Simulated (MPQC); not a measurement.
# CPO− (SMILES [O-]C#P): G96LYP/cc-pCVDZ

Aim: the energy change on altering one bond length of CPO− at G96LYP/cc-pCVDZ, from 2 runs. 

The results are computed with MPQC 2.3.1.

7 further runs of the same task are left out: 1 that didn't finish, 6 set aside as unsound or not needed.

### 1 The molecule

CPO− has 3 atoms, charge -1, and is taken as a singlet. As SMILES, `[O-]C#P`. Geometry: relaxed at GFN2-xTB.

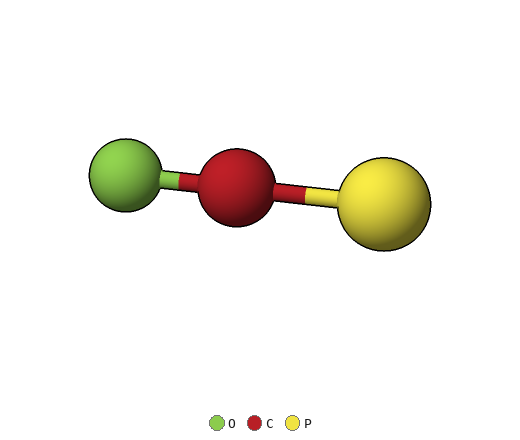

Viewed from a chosen angle; oxygen green, carbon red, phosphorus yellow.

### 2 The energy at G96LYP/cc-pCVDZ

job.in

```
% job: COP
symmetry: c1
memory: 1000000000
charge: -1
basis: cc-pCVDZ
molecule: (angstrom)
  O        0.777240       0.927660       0.529290
  C        0.076510       0.090600       0.052160
  P       -0.853750      -1.018250      -0.581450
checkpoint: no
method: KS (xc = G96LYP)
```

On the command line:

```console
$ mpqc job.in > job.out
```

Output:

```text
MPQC: Massively Parallel Quantum Chemistry
[...]
      CLSCF::init: total charge = -1
[...]
      nbasis = 19
[...]
      iter     1 energy = -447.5327752648 delta = 5.36061e-01
[...]
  Integrated electron density error = 0.000176421921
  iter     1 energy = -453.5331194747 delta = 1.34492e-01
  Integrated electron density error = 0.000014093366
  iter     2 energy = -454.4434237119 delta = 6.08087e-02
[...]
  Integrated electron density error = 0.000002797012
  iter     9 energy = -454.7134895347 delta = 6.50401e-04
  Integrated electron density error = -0.000000588869
  iter    10 energy = -454.7135123050 delta = 1.48385e-04
  Integrated electron density error = -0.000000588580
  iter    11 energy = -454.7135124366 delta = 1.06071e-05
  Integrated electron density error = -0.000000588577
  iter    12 energy = -454.7135124427 delta = 2.20471e-06
[...]
  LUMO is    16   A =   0.229243
  total scf energy = -454.7135124427
Value of the MolecularEnergy: -454.7135124427
[...]
        symmetry = c1
[...]
```

It took 6 s on 1 thread of Arm Neoverse V2, shared host.

### 3 The distorted shape, same level

input.in

```
% COP
charge: -1
method: KS (xc = G96LYP)
multiplicity: 1
checkpoint: no
memory: 1000000000
symmetry: c1
molecule: (angstrom)
  O      0.917365     1.095047     0.624702
  C      0.076510     0.090600     0.052160
  P     -0.853750    -1.018250    -0.581450
basis: cc-pCVDZ
```

On the command line:

```console
$ mpqc input.in > input.out
```

Output:

```text
MPQC: Massively Parallel Quantum Chemistry
[...]
      CLSCF::init: total charge = -1
[...]
      nbasis = 19
[...]
      iter     1 energy = -447.2323853626 delta = 5.36564e-01
[...]
  Integrated electron density error = 0.000939799183
  iter     1 energy = -453.4773206839 delta = 1.33983e-01
  Integrated electron density error = 0.000002834225
  iter     2 energy = -453.8785173369 delta = 6.34149e-02
[...]
  Integrated electron density error = -0.000000672761
  iter    12 energy = -454.6791455136 delta = 2.24746e-05
  Integrated electron density error = -0.000000672609
  iter    13 energy = -454.6791456038 delta = 6.16222e-06
  Integrated electron density error = -0.000000672613
  iter    14 energy = -454.6791456156 delta = 5.29009e-06
  Integrated electron density error = -0.000000672611
  iter    15 energy = -454.6791456209 delta = 1.80583e-06
[...]
  LUMO is    16   A =   0.189853
  total scf energy = -454.6791456209
Value of the MolecularEnergy: -454.6791456209
[...]
        symmetry = c1
[...]
```

It took 6.9 s on 1 thread of Arm Neoverse V2, shared host.

### 4 Summary of results

Level: G96LYP/cc-pCVDZ.

```
                                                              quantity          value
                                             first shape: total energy  -454.71351 Eh
                                              first shape: HOMO energy        1.52 eV
                                              first shape: LUMO energy        6.24 eV
    first shape: HOMO–LUMO gap (to an unbound level, set by the basis)        4.72 eV
                                         distorted shape: total energy  -454.67915 Eh
                                          distorted shape: HOMO energy        1.02 eV
                                          distorted shape: LUMO energy        5.17 eV
distorted shape: HOMO–LUMO gap (to an unbound level, set by the basis)        4.15 eV
     energy change with the O1–C2 bond stretched from 1.191 to 1.430 Å       0.935 eV
```

What this shows: With the O1–C2 bond stretched from 1.191 to 1.430 Å the energy rises by 0.94 eV (90.2 kJ/mol). The first shape isn't relaxed at this level, so the change isn't measured from a minimum. The HOMO (first shape) lies at positive energy, 1.52 eV; only total energies tell whether the electron is bound. The HOMO (distorted shape) lies at positive energy, 1.02 eV; only total energies tell whether the electron is bound.
